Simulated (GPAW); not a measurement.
**Geometry relaxation, with input and output: C2H3B**

The run: geometry relaxation of C2H3B, SMILES BC#C. Method and program: PBE/real-space grid, scalar-relativistic datasets (GPAW 26.7.0).

The geometry comes from this level: UFF from SMILES.

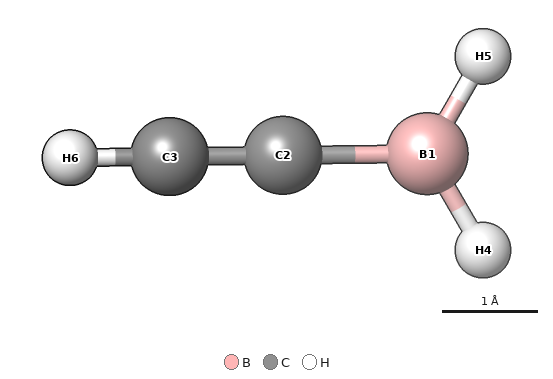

Fig. 1: The input geometry (ball-and-stick view, seen on its broad side; atoms are numbered from 1 in the order of the input). Bond lengths as drawn: B–C 1.53 Å, B–H 1.18 Å, C–C 1.21 Å and C–H 1.06 Å.

**Input (gs_relax.py)**
```python
from ase import Atoms
from ase.io import write
from ase.optimize import FIRE
from gpaw import GPAW
from gpaw.utilities.adjust_cell import adjust_cell
from rdkit import Chem
from rdkit.Chem import AllChem

# Structure
rd = Chem.AddHs(Chem.MolFromSmiles('BC#C'))
AllChem.EmbedMolecule(rd, randomSeed=204)
AllChem.UFFOptimizeMolecule(rd)
atoms = Atoms([a.GetSymbol() for a in rd.GetAtoms()], positions=rd.GetConformer().GetPositions())
write('start.xyz', atoms)
adjust_cell(atoms, 4.0, h=0.18)

# DFT calculator
calc = GPAW(mode='fd', symmetry='off', h=0.18, xc='PBE', maxiter=100, txt='gs.txt')
atoms.calc = calc

opt = FIRE(atoms, trajectory='gs.traj')
converged = opt.run(fmax=0.05, steps=100)
print('Converged:', converged)
print(f'Final energy: {atoms.get_potential_energy():.5f} eV')
write('relaxed.xyz', atoms)
```

Run on 1 thread of Arm Neoverse V1, 24 GiB of memory available, shared host.

Command:
```bash
python3 gs_relax.py
```

**The program's output**
```
Step     Time          Energy          fmax
FIRE:    0 00:00:00      -32.564957        2.357767
FIRE:    1 00:00:10      -32.580755        2.301015
FIRE:    2 00:00:19      -32.596383        1.134031
FIRE:    3 00:00:29      -32.599386        0.792146
FIRE:    4 00:00:35      -32.600247        0.689993
FIRE:    5 00:00:43      -32.601107        0.502039
FIRE:    6 00:00:56      -32.601975        0.256631
FIRE:    7 00:01:08      -32.602340        0.151398
FIRE:    8 00:01:16      -32.602189        0.345336
FIRE:    9 00:01:21      -32.602036        0.334330
FIRE:   10 00:01:25      -32.601895        0.312527
FIRE:   11 00:01:31      -32.602165        0.280916
FIRE:   12 00:01:37      -32.602269        0.240574
FIRE:   13 00:01:42      -32.602432        0.192950
FIRE:   14 00:01:48      -32.602463        0.140006
FIRE:   15 00:01:53      -32.602571        0.106276
FIRE:   16 00:01:59      -32.602572        0.103136
FIRE:   17 00:02:05      -32.602644        0.099172
FIRE:   18 00:02:11      -32.602900        0.122080
FIRE:   19 00:02:18      -32.603051        0.145749
FIRE:   20 00:02:25      -32.603167        0.149721
FIRE:   21 00:02:31      -32.603204        0.138352
FIRE:   22 00:02:38      -32.603396        0.098249
FIRE:   23 00:02:44      -32.603558        0.074598
FIRE:   24 00:02:51      -32.603684        0.077376
FIRE:   25 00:02:57      -32.603694        0.110469
FIRE:   26 00:03:04      -32.603833        0.107829
FIRE:   27 00:03:11      -32.604009        0.054077
FIRE:   28 00:03:17      -32.603910        0.061206
FIRE:   29 00:03:19      -32.604948        0.057070
FIRE:   30 00:03:22      -32.604572        0.045758
Converged: True
Final energy: -32.60457 eV
```

**Trajectory as extended XYZ (Å, eV, eV/Å), 31 frames, from step=0 to step=30**
```
6
Properties=species:S:1:pos:R:3:forces:R:3 step=0 energy=-32.56496
B     4.7304    4.9654    5.5876    1.1644  -0.1760  -0.3148
C     6.1392    4.7633    5.0163   -2.1863   0.3044   0.8286
C     7.2463    4.6045    4.5674    0.8845  -0.1267  -0.3713
H     4.3724    6.0447    5.9068   -0.1142   0.4028   0.0446
H     4.0215    4.0353    5.7523   -0.2447  -0.3482  -0.0143
H     8.2185    4.4650    4.1732    0.4924  -0.0699  -0.1929
6
Properties=species:S:1:pos:R:3:forces:R:3 step=1 energy=-32.58076
B     4.7420    4.9637    5.5844    0.1359  -0.0382   0.0877
C     6.1173    4.7664    5.0246    1.4264  -0.1950  -0.6187
C     7.2552    4.6032    4.5637   -2.1192   0.3021   0.8441
H     4.3713    6.0487    5.9073   -0.0321   0.2028  -0.0116
H     4.0190    4.0318    5.7522   -0.0973  -0.1761  -0.0404
H     8.2235    4.4643    4.1712    0.6831  -0.0975  -0.2688
6
Properties=species:S:1:pos:R:3:forces:R:3 step=2 energy=-32.59638
B     4.7424    4.9636    5.5846    0.1981  -0.0458   0.0584
C     6.1209    4.7659    5.0231    0.5680  -0.0718  -0.2750
C     7.2499    4.6040    4.5658   -1.0474   0.1480   0.4087
H     4.3712    6.0492    5.9072   -0.0250   0.1883  -0.0153
H     4.0188    4.0314    5.7521   -0.0860  -0.1646  -0.0419
H     8.2252    4.4640    4.1706    0.3890  -0.0558  -0.1494
6
Properties=species:S:1:pos:R:3:forces:R:3 step=3 energy=-32.59939
B     4.7433    4.9634    5.5850    0.2606  -0.0520   0.0242
C     6.1258    4.7652    5.0208   -0.7426   0.1113   0.2522
C     7.2420    4.6051    4.5689    0.5782  -0.0835  -0.2450
H     4.3710    6.0502    5.9072   -0.0112   0.1582  -0.0225
H     4.0183    4.0305    5.7519   -0.0634  -0.1406  -0.0444
H     8.2279    4.4637    4.1695   -0.0334   0.0038   0.0219
6
Properties=species:S:1:pos:R:3:forces:R:3 step=4 energy=-32.60025
B     4.7434    4.9633    5.5850    0.2422  -0.0492   0.0306
C     6.1253    4.7653    5.0210   -0.6483   0.0982   0.2149
C     7.2423    4.6050    4.5688    0.4842  -0.0698  -0.2075
H     4.3710    6.0503    5.9072   -0.0101   0.1549  -0.0231
H     4.0182    4.0304    5.7518   -0.0612  -0.1379  -0.0445
H     8.2279    4.4637    4.1695   -0.0182   0.0016   0.0157
6
Properties=species:S:1:pos:R:3:forces:R:3 step=5 energy=-32.60111
B     4.7438    4.9633    5.5851    0.2078  -0.0437   0.0424
C     6.1244    4.7654    5.0213   -0.4745   0.0740   0.1464
C     7.2430    4.6049    4.5685    0.3120  -0.0448  -0.1389
H     4.3710    6.0505    5.9071   -0.0079   0.1485  -0.0242
H     4.0182    4.0302    5.7518   -0.0571  -0.1326  -0.0446
H     8.2278    4.4637    4.1695    0.0095  -0.0024   0.0044
6
Properties=species:S:1:pos:R:3:forces:R:3 step=6 energy=-32.60197
B     4.7442    4.9632    5.5851    0.1598  -0.0361   0.0587
C     6.1233    4.7656    5.0217   -0.2466   0.0422   0.0570
C     7.2438    4.6048    4.5681    0.0892  -0.0126  -0.0500
H     4.3710    6.0508    5.9071   -0.0046   0.1392  -0.0258
H     4.0180    4.0300    5.7517   -0.0510  -0.1248  -0.0447
H     8.2278    4.4637    4.1696    0.0446  -0.0074  -0.0099
6
Properties=species:S:1:pos:R:3:forces:R:3 step=7 energy=-32.60234
B     4.7448    4.9630    5.5852    0.1023  -0.0267   0.0774
C     6.1220    4.7658    5.0221   -0.0016   0.0076  -0.0386
C     7.2447    4.6047    4.5677   -0.1437   0.0207   0.0430
H     4.3710    6.0512    5.9070   -0.0003   0.1267  -0.0279
H     4.0179    4.0296    5.7516   -0.0428  -0.1144  -0.0448
H     8.2278    4.4637    4.1696    0.0787  -0.0123  -0.0238
6
Properties=species:S:1:pos:R:3:forces:R:3 step=8 energy=-32.60219
B     4.7454    4.9629    5.5854    0.0440  -0.0169   0.0950
C     6.1208    4.7660    5.0224    0.2012  -0.0215  -0.1167
C     7.2453    4.6046    4.5674   -0.3225   0.0462   0.1145
H     4.3709    6.0518    5.9069    0.0049   0.1115  -0.0302
H     4.0177    4.0291    5.7514   -0.0329  -0.1017  -0.0448
H     8.2280    4.4636    4.1696    0.0989  -0.0152  -0.0322
6
Properties=species:S:1:pos:R:3:forces:R:3 step=9 energy=-32.60204
B     4.7454    4.9629    5.5855    0.0443  -0.0169   0.0946
C     6.1208    4.7660    5.0224    0.1931  -0.0204  -0.1134
C     7.2452    4.6046    4.5675   -0.3124   0.0448   0.1105
H     4.3709    6.0518    5.9069    0.0050   0.1111  -0.0303
H     4.0177    4.0291    5.7514   -0.0327  -0.1014  -0.0448
H     8.2280    4.4636    4.1696    0.0963  -0.0148  -0.0311
6
Properties=species:S:1:pos:R:3:forces:R:3 step=10 energy=-32.60189
B     4.7455    4.9629    5.5855    0.0451  -0.0169   0.0938
C     6.1209    4.7660    5.0223    0.1764  -0.0180  -0.1066
C     7.2451    4.6046    4.5675   -0.2923   0.0419   0.1024
H     4.3709    6.0518    5.9069    0.0052   0.1104  -0.0303
H     4.0177    4.0291    5.7514   -0.0323  -0.1008  -0.0447
H     8.2280    4.4636    4.1696    0.0912  -0.0141  -0.0291
6
Properties=species:S:1:pos:R:3:forces:R:3 step=11 energy=-32.60217
B     4.7455    4.9629    5.5855    0.0462  -0.0169   0.0926
C     6.1210    4.7660    5.0223    0.1522  -0.0146  -0.0966
C     7.2450    4.6047    4.5675   -0.2632   0.0378   0.0908
H     4.3709    6.0519    5.9069    0.0055   0.1094  -0.0304
H     4.0177    4.0290    5.7513   -0.0316  -0.0999  -0.0446
H     8.2281    4.4636    4.1695    0.0839  -0.0131  -0.0262
6
Properties=species:S:1:pos:R:3:forces:R:3 step=12 energy=-32.60227
B     4.7455    4.9629    5.5856    0.0474  -0.0169   0.0911
C     6.1211    4.7660    5.0222    0.1215  -0.0103  -0.0840
C     7.2448    4.6047    4.5676   -0.2260   0.0325   0.0759
H     4.3710    6.0520    5.9069    0.0060   0.1079  -0.0305
H     4.0176    4.0290    5.7513   -0.0306  -0.0987  -0.0445
H     8.2281    4.4636    4.1695    0.0746  -0.0117  -0.0224
6
Properties=species:S:1:pos:R:3:forces:R:3 step=13 energy=-32.60243
B     4.7455    4.9629    5.5857    0.0487  -0.0168   0.0893
C     6.1212    4.7660    5.0221    0.0856  -0.0053  -0.0692
C     7.2446    4.6047    4.5677   -0.1821   0.0262   0.0583
H     4.3710    6.0520    5.9069    0.0066   0.1061  -0.0306
H     4.0176    4.0289    5.7513   -0.0295  -0.0972  -0.0443
H     8.2282    4.4636    4.1695    0.0634  -0.0102  -0.0180
6
Properties=species:S:1:pos:R:3:forces:R:3 step=14 energy=-32.60246
B     4.7456    4.9628    5.5858    0.0498  -0.0167   0.0874
C     6.1213    4.7659    5.0220    0.0457   0.0003  -0.0528
C     7.2443    4.6047    4.5678   -0.1332   0.0192   0.0387
H     4.3710    6.0522    5.9068    0.0073   0.1040  -0.0308
H     4.0176    4.0288    5.7512   -0.0281  -0.0953  -0.0441
H     8.2283    4.4636    4.1695    0.0510  -0.0084  -0.0130
6
Properties=species:S:1:pos:R:3:forces:R:3 step=15 energy=-32.60257
B     4.7456    4.9628    5.5859    0.0504  -0.0165   0.0853
C     6.1215    4.7659    5.0219    0.0043   0.0060  -0.0356
C     7.2441    4.6048    4.5678   -0.0817   0.0119   0.0182
H     4.3710    6.0523    5.9068    0.0081   0.1013  -0.0309
H     4.0175    4.0287    5.7512   -0.0264  -0.0931  -0.0439
H     8.2284    4.4636    4.1694    0.0376  -0.0065  -0.0076
6
Properties=species:S:1:pos:R:3:forces:R:3 step=16 energy=-32.60257
B     4.7457    4.9628    5.5860    0.0501  -0.0160   0.0830
C     6.1216    4.7659    5.0218   -0.0402   0.0122  -0.0170
C     7.2438    4.6048    4.5679   -0.0254   0.0038  -0.0043
H     4.3710    6.0525    5.9067    0.0091   0.0979  -0.0312
H     4.0175    4.0285    5.7511   -0.0242  -0.0902  -0.0435
H     8.2285    4.4636    4.1694    0.0227  -0.0044  -0.0017
6
Properties=species:S:1:pos:R:3:forces:R:3 step=17 energy=-32.60264
B     4.7458    4.9628    5.5862    0.0482  -0.0152   0.0807
C     6.1217    4.7659    5.0217   -0.0833   0.0181   0.0013
C     7.2435    4.6049    4.5680    0.0309  -0.0044  -0.0267
H     4.3710    6.0527    5.9067    0.0103   0.0935  -0.0314
H     4.0174    4.0283    5.7510   -0.0215  -0.0865  -0.0431
H     8.2286    4.4635    4.1694    0.0071  -0.0022   0.0045
6
Properties=species:S:1:pos:R:3:forces:R:3 step=18 energy=-32.60290
B     4.7460    4.9627    5.5864    0.0439  -0.0139   0.0785
C     6.1218    4.7659    5.0216   -0.1187   0.0228   0.0169
C     7.2432    4.6049    4.5681    0.0802  -0.0116  -0.0464
H     4.3710    6.0529    5.9066    0.0119   0.0880  -0.0316
H     4.0174    4.0281    5.7509   -0.0181  -0.0819  -0.0425
H     8.2287    4.4635    4.1694   -0.0076  -0.0002   0.0103
6
Properties=species:S:1:pos:R:3:forces:R:3 step=19 energy=-32.60305
B     4.7461    4.9627    5.5867    0.0369  -0.0120   0.0766
C     6.1218    4.7660    5.0215   -0.1408   0.0257   0.0275
C     7.2430    4.6049    4.5682    0.1158  -0.0168  -0.0606
H     4.3710    6.0533    5.9065    0.0137   0.0816  -0.0318
H     4.0173    4.0278    5.7508   -0.0141  -0.0764  -0.0417
H     8.2288    4.4635    4.1693   -0.0198   0.0016   0.0151
6
Properties=species:S:1:pos:R:3:forces:R:3 step=20 energy=-32.60317
B     4.7463    4.9626    5.5870    0.0267  -0.0096   0.0750
C     6.1217    4.7660    5.0214   -0.1442   0.0258   0.0309
C     7.2428    4.6050    4.5682    0.1313  -0.0191  -0.0667
H     4.3711    6.0536    5.9064    0.0156   0.0742  -0.0319
H     4.0172    4.0274    5.7506   -0.0097  -0.0700  -0.0407
H     8.2289    4.4635    4.1693   -0.0282   0.0028   0.0183
6
Properties=species:S:1:pos:R:3:forces:R:3 step=21 energy=-32.60320
B     4.7465    4.9625    5.5874    0.0134  -0.0067   0.0740
C     6.1215    4.7660    5.0213   -0.1248   0.0227   0.0256
C     7.2428    4.6050    4.5681    0.1219  -0.0178  -0.0630
H     4.3711    6.0541    5.9062    0.0176   0.0658  -0.0319
H     4.0171    4.0270    5.7504   -0.0047  -0.0629  -0.0395
H     8.2290    4.4635    4.1693   -0.0315   0.0032   0.0193
6
Properties=species:S:1:pos:R:3:forces:R:3 step=22 energy=-32.60340
B     4.7467    4.9625    5.5879   -0.0029  -0.0032   0.0731
C     6.1212    4.7661    5.0213   -0.0809   0.0160   0.0108
C     7.2428    4.6050    4.5680    0.0847  -0.0124  -0.0482
H     4.3712    6.0546    5.9060    0.0197   0.0566  -0.0317
H     4.0170    4.0266    5.7502    0.0006  -0.0550  -0.0379
H     8.2290    4.4635    4.1694   -0.0289   0.0028   0.0179
6
Properties=species:S:1:pos:R:3:forces:R:3 step=23 energy=-32.60356
B     4.7469    4.9624    5.5884   -0.0212   0.0008   0.0715
C     6.1207    4.7662    5.0213   -0.0158   0.0061  -0.0120
C     7.2430    4.6049    4.5678    0.0222  -0.0034  -0.0233
H     4.3713    6.0551    5.9058    0.0217   0.0467  -0.0312
H     4.0169    4.0260    5.7499    0.0061  -0.0464  -0.0360
H     8.2290    4.4634    4.1694   -0.0203   0.0016   0.0141
6
Properties=species:S:1:pos:R:3:forces:R:3 step=24 energy=-32.60368
B     4.7471    4.9623    5.5891   -0.0375   0.0045   0.0675
C     6.1203    4.7663    5.0212    0.0541  -0.0045  -0.0362
C     7.2432    4.6049    4.5676   -0.0499   0.0069   0.0055
H     4.3714    6.0558    5.9056    0.0233   0.0362  -0.0300
H     4.0168    4.0254    5.7495    0.0116  -0.0372  -0.0333
H     8.2290    4.4634    4.1695   -0.0083  -0.0001   0.0087
6
Properties=species:S:1:pos:R:3:forces:R:3 step=25 energy=-32.60369
B     4.7472    4.9623    5.5899   -0.0466   0.0072   0.0590
C     6.1199    4.7664    5.0211    0.0981  -0.0116  -0.0495
C     7.2433    4.6049    4.5674   -0.0993   0.0140   0.0253
H     4.3716    6.0565    5.9052    0.0243   0.0259  -0.0279
H     4.0167    4.0247    5.7491    0.0166  -0.0281  -0.0300
H     8.2289    4.4634    4.1696    0.0009  -0.0013   0.0043
6
Properties=species:S:1:pos:R:3:forces:R:3 step=26 energy=-32.60383
B     4.7472    4.9622    5.5908   -0.0459   0.0084   0.0450
C     6.1198    4.7665    5.0209    0.0959  -0.0121  -0.0440
C     7.2432    4.6049    4.5673   -0.1033   0.0144   0.0273
H     4.3718    6.0573    5.9048    0.0245   0.0162  -0.0249
H     4.0167    4.0240    5.7486    0.0207  -0.0193  -0.0260
H     8.2289    4.4634    4.1697    0.0022  -0.0014   0.0030
6
Properties=species:S:1:pos:R:3:forces:R:3 step=27 energy=-32.60401
B     4.7470    4.9622    5.5919   -0.0336   0.0077   0.0250
C     6.1199    4.7666    5.0206    0.0396  -0.0048  -0.0166
C     7.2429    4.6049    4.5672   -0.0531   0.0069   0.0079
H     4.3721    6.0581    5.9044    0.0238   0.0075  -0.0212
H     4.0167    4.0232    5.7481    0.0238  -0.0111  -0.0216
H     8.2288    4.4634    4.1698   -0.0061  -0.0002   0.0055
6
Properties=species:S:1:pos:R:3:forces:R:3 step=28 energy=-32.60391
B     4.7468    4.9622    5.5930   -0.0112   0.0053  -0.0002
C     6.1201    4.7666    5.0202   -0.0547   0.0081   0.0262
C     7.2423    4.6050    4.5671    0.0341  -0.0061  -0.0260
H     4.3725    6.0590    5.9038    0.0218   0.0006  -0.0162
H     4.0168    4.0223    5.7474    0.0253  -0.0039  -0.0162
H     8.2288    4.4634    4.1699   -0.0206   0.0020   0.0103
6
Properties=species:S:1:pos:R:3:forces:R:3 step=29 energy=-32.60495
B     4.7468    4.9622    5.5930   -0.0110   0.0052  -0.0004
C     6.1201    4.7666    5.0202   -0.0510   0.0076   0.0246
C     7.2424    4.6050    4.5671    0.0301  -0.0055  -0.0249
H     4.3725    6.0590    5.9038    0.0218   0.0006  -0.0161
H     4.0169    4.0223    5.7474    0.0253  -0.0040  -0.0162
H     8.2288    4.4634    4.1699   -0.0195   0.0018   0.0098
6
Properties=species:S:1:pos:R:3:forces:R:3 step=30 energy=-32.60457
B     4.7468    4.9622    5.5930   -0.0118   0.0053   0.0002
C     6.1200    4.7666    5.0202   -0.0404   0.0061   0.0207
C     7.2424    4.6050    4.5671    0.0184  -0.0038  -0.0196
H     4.3725    6.0590    5.9038    0.0215   0.0010  -0.0159
H     4.0169    4.0223    5.7474    0.0248  -0.0042  -0.0160
H     8.2288    4.4634    4.1699   -0.0174   0.0015   0.0089
```

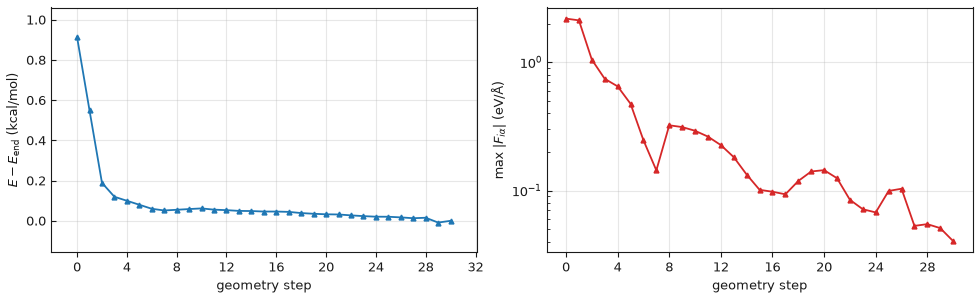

Fig. 2: Progress of the relaxation, step by step (steps are counted from 0).

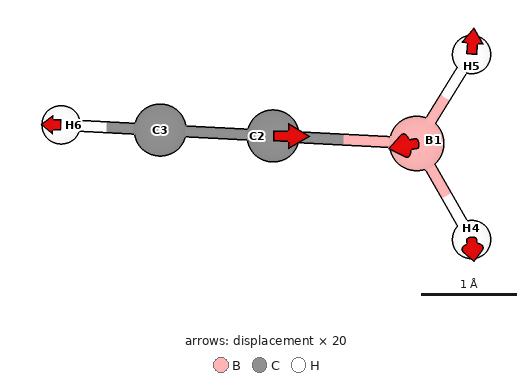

Fig. 3: The starting structure with the displacements as red arrows, magnified 20 times (ball-and-stick view, seen at a tilt). The two geometries are laid on each other by the best rigid fit. C2 moves most after the best rigid fit: 0.020 Å. By element the largest moves are C 0.020 Å, B 0.018 Å, H 0.015 Å. Among the contacts that change: B1–C2 1.534 → 1.501 Å, B1–H4 1.181 → 1.200 Å, C2–C3 1.205 → 1.221 Å, C3–H6 1.058 → 1.073 Å. Over 30 geometry steps the energy falls by 0.91 kcal/mol. The largest force component goes from 2.2 to 0.04 eV/Å. (Atoms are counted from 1 in the order of the input.)

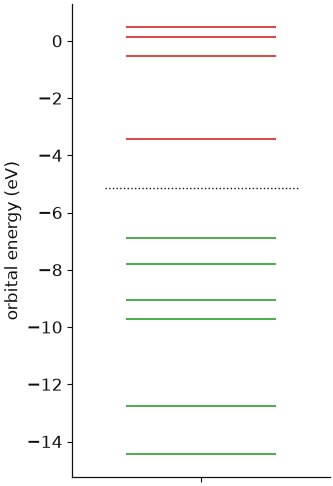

Fig. 4: Orbital energies near the frontier; the dotted line parts filled from empty levels, and levels within 0.02 eV of each other stand side by side. Highest filled −6.88 eV, lowest empty −3.43 eV, 3.45 eV apart.

**Summary**

- outcome: converged
- energy relative to the program's reference atoms: −32.6046 eV
- largest force: 0.046 eV/Å
- HOMO: −6.88 eV
- LUMO: −3.43 eV
- dipole moment: 1.11 D
- wall time: 3.6 min
- peak memory: 0.62 GiB
